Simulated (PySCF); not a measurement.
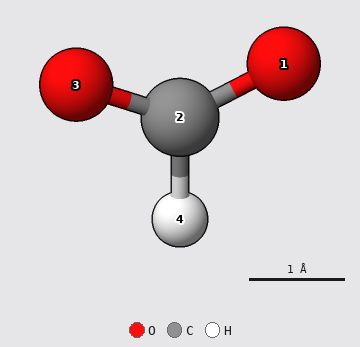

The input geometry (ball-and-stick view, seen at a tilt; atoms are numbered from 1 in the order of the input).

**Calculation of the molecule and its ions of CHO$_{2}$ (charge −1)**

System: CHO$_{2}$ (formate(1-)), charge −1.
Method: ADC(2)/6-31G, RHF, sfX2C (PySCF 2.14.0).

The geometry comes from this level: GFN2-xTB.

**Input file (job.py)**
```python
from pyscf import gto, adc
from rdkit import Chem

rd = Chem.MolFromMolFile('mol.sdf', removeHs=False, sanitize=False)
xyz = rd.GetConformer().GetPositions()
geom = [(a.GetSymbol(), tuple(x)) for a, x in zip(rd.GetAtoms(), xyz)]
for s, x in geom:
    print('%-2s %12.6f %12.6f %12.6f' % (s, *x))

mol = gto.M(
    atom=geom,
    max_memory=1860,
    verbose=3,
    charge=-1,
    spin=0,
    basis='6-31g',
)

mf = mol.RHF()
mf = mf.x2c()
mf.kernel()

myadc = adc.ADC(mf, frozen=3)
myadc.method = 'adc(2)'

myadc.method_type = 'ip'
e, vec, osc, x = myadc.kernel(nroots=3)

roots = e * 27.211386
print('root  energy (eV)  strength')
for i, (w, f) in enumerate(zip(roots, osc), 1):
    print('%3d %10.4f %10.5f' % (i, w, f))
```

**File mol.sdf**
```

     RDKit          3D

  4  3  0  0  0  0  0  0  0  0999 V2000
   -1.1760    0.0143    0.4202 O   0  0  0  0  0  0  0  0  0  0  0  0
   -0.0161   -0.0394    0.0155 C   0  0  0  0  0  0  0  0  0  0  0  0
    0.7820   -0.9722   -0.0529 O   0  0  0  0  0  0  0  0  0  0  0  0
    0.4101    0.9974   -0.3828 H   0  0  0  0  0  0  0  0  0  0  0  0
  2  1  2  0
  3  2  1  0
  4  2  1  0
M  CHG  1   3  -1
M  END
$$$$
```

Hardware: 1 thread of Arm Neoverse N1, 24 GiB of memory available, shared host.

Command:
```bash
OMP_NUM_THREADS=1 python job.py
```

**Log**
```
O     -1.176000     0.014300     0.420200
C     -0.016100    -0.039400     0.015500
O      0.782000    -0.972200    -0.052900
H      0.410100     0.997400    -0.382800
converged SCF energy = -188.20244145143
MP2 correlation energy of reference state (a.u.) = -0.33826893
root  energy (eV)  strength
  1     1.7041    1.78466
  2     1.7687    1.74524
  3     2.3266    1.76895
```

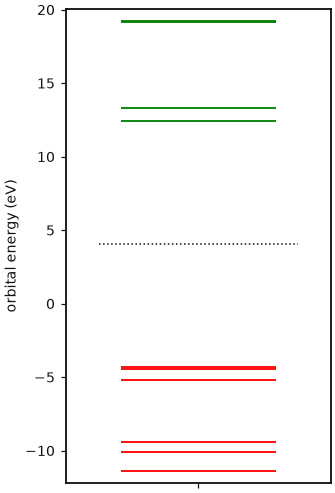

Orbital energies near the frontier (SCF reference); the dotted line parts filled from empty levels, and levels within 0.02 eV of each other stand side by side. Highest filled −4.33 eV, lowest empty 12.45 eV, 16.78 eV apart.

**Summary**

| quantity | value |
| --- | --- |
| outcome | converged |
| SCF energy | −188.202441 hartree |
| correlation energy | −0.338269 hartree |
| basis functions | 29 |
| HOMO of the SCF reference | −4.33 eV |
| LUMO of the SCF reference | 12.45 eV |
| ionisation energy | 1.70, 1.77, 2.33 eV |
| wall time | 1.3 s |
| peak memory | 0.15 GiB |
